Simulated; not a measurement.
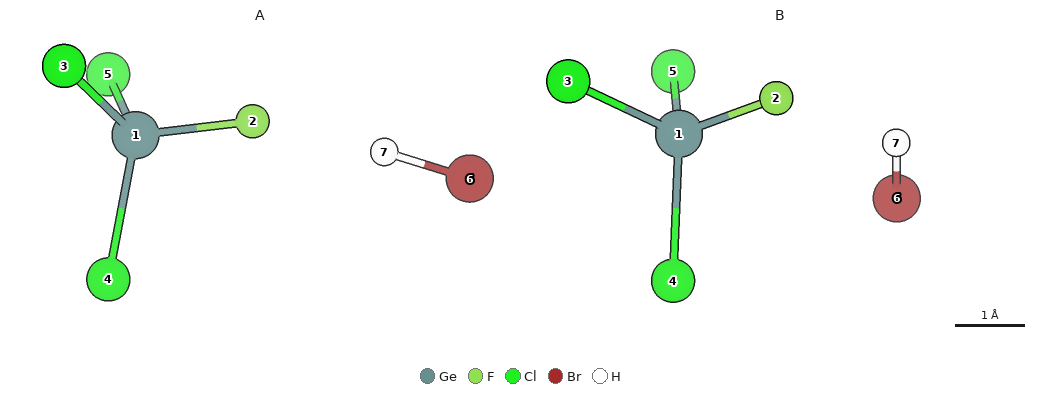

Two geometries of GeHBrCl3F, drawn at one scale. One is the start of a relaxation, the other its converged end. The picture is a ball-and-stick view, seen at a tilt.

Method: RKS B3LYP/def2-SVP. (no spin polarisation; force threshold 0.03 eV/Å; at most 50 steps)

Which one is relaxed?

Structure A is the relaxed one. The run was meant to prepare an end point of a later path (reaction) calculation, from a guessed geometry; whether the relaxed structure still is that end point isn't judged here. The energy falls by 4.52 kcal/mol in 19 accepted moves (20 points after the start). Largest force component: 1.3 eV/Å at the start, 0.028 eV/Å at the end. The line search rejected the trial step at point 10 of the run, counted from 0. The forces were under the threshold at step 17 (counted from 0), but the run went on from there. Br6 moves most after the best rigid fit: 1.45 Å. By element the largest moves are Br 1.45 Å, Cl 0.65 Å, F 0.63 Å, Ge 0.34 Å, H 0.27 Å. Among the contacts that change: Br6–H7 1.500 → 1.433 Å, Ge1–F2 1.710 → 1.739 Å, Ge1–Cl3 2.143 → 2.132 Å. Among the angles between lasting bonds that change: Cl4–Ge1–Cl5 115.1° → 111.7°, Cl3–Ge1–Cl4 108.9° → 112.0°, F2–Ge1–Cl3 104.4° → 106.8°.

Cost: the B3LYP/def2-SVP relaxation behind this (7 atoms in its input) took 43 s (wall time) on 4 threads of Intel Xeon 6975P-C (Granite Rapids), with a peak memory of 0.48 GiB. Launch command: `dft run input.yaml --threads 4 --pin off --max-ram 5120MiB --backend cpu --events-out ev --progress --plain --runs-dir out`. The host was shared with other jobs. The program was a development build.
